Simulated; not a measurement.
# C2H4OS: the cost of one run

Computed with an electronic-structure code, Gaussian basis. Level: PBE0-D4/def2-SVP.

11 further runs of the same task are left out: 1 that didn't finish, 10 set aside as unsound or not needed.

### 1 The system as given

The first end: 8 atoms, charge 0, spin multiplicity 1.

Atoms are counted from 1 here; the program's logs count them from 0.

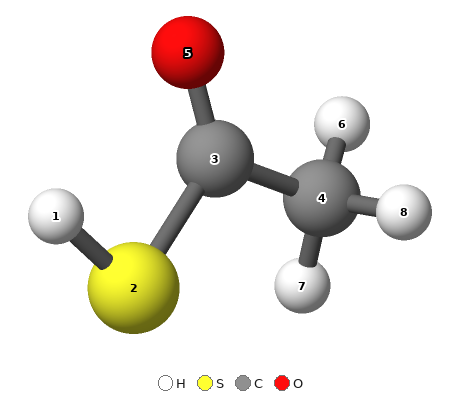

Start geometry, drawn with hydrogen white, sulfur yellow, carbon grey, oxygen red; atoms are numbered from 1 in the order of the file.

Coordinates:

```
H    -0.7302   -1.8996   -1.6672
S     0.3787   -1.2374   -1.3005
C    -0.4768   -0.1836   -0.1338
C     0.4525    0.7283    0.6152
O    -1.6607   -0.2290    0.0360
H    -0.1051    1.5953    0.9668
H     1.2990    1.0394    0.0020
H     0.8425    0.1867    1.4814
```

The second end:

```
H    -1.5800   -1.3508   -0.7832
S     0.7753   -0.9986   -1.6518
C    -0.0514   -0.3551   -0.4067
C     0.4599    0.6593    0.5541
O    -1.3083   -0.6923   -0.1260
H    -0.1796    1.5459    0.5207
H     1.4846    0.9318    0.3225
H     0.3996    0.2597    1.5704
```

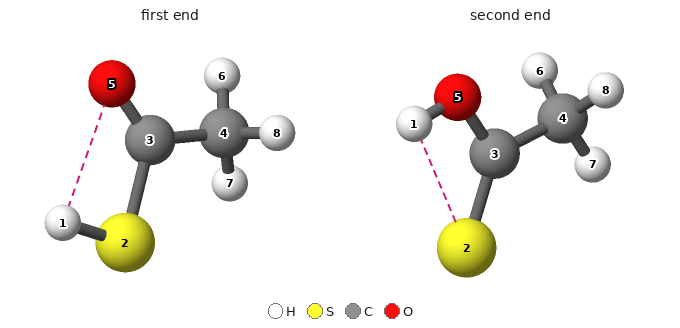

The two ends; dashed lines mark the contacts followed along the path.

### 2 The band at PBE0-D4/def2-SVP

File neb/in.yaml:

```yaml
crystal:
  periodic: [false, false, false]
  atoms:
    - {symbol: H, position_ang: [-0.730197, -1.899563, -1.667180]}
    - {symbol: S, position_ang: [0.378710, -1.237440, -1.300513]}
    - {symbol: C, position_ang: [-0.476799, -0.183577, -0.133844]}
    - {symbol: C, position_ang: [0.452476, 0.728270, 0.615172]}
    - {symbol: O, position_ang: [-1.660652, -0.228999, 0.036046]}
    - {symbol: H, position_ang: [-0.105067, 1.595302, 0.966813]}
    - {symbol: H, position_ang: [1.299000, 1.039379, 0.001984]}
    - {symbol: H, position_ang: [0.842528, 0.186729, 1.481421]}
basis:
  gaussian: {orbitals: def2-SVP}
hamiltonian: {xc: pbe0, dispersion: d4}
neb:
  images: 5
  climbing: true
  max_iterations: 40
  initial_path: idpp
  final_atoms:
    - {symbol: H, position_ang: [-1.579995, -1.350793, -0.783171]}
    - {symbol: S, position_ang: [0.775282, -0.998578, -1.651835]}
    - {symbol: C, position_ang: [-0.051435, -0.355068, -0.406712]}
    - {symbol: C, position_ang: [0.459860, 0.659348, 0.554127]}
    - {symbol: O, position_ang: [-1.308349, -0.692293, -0.126031]}
    - {symbol: H, position_ang: [-0.179625, 1.545899, 0.520670]}
    - {symbol: H, position_ang: [1.484635, 0.931847, 0.322497]}
    - {symbol: H, position_ang: [0.399627, 0.259737, 1.570356]}
```

Command:

```sh
$ dft run in.yaml --threads 2 --pin off --events-out ev --progress --plain --max-ram 4352MiB
```

**Question.** How long does this run take on 2 threads of Intel Xeon Platinum 8488C, shared host?

About 94 s.
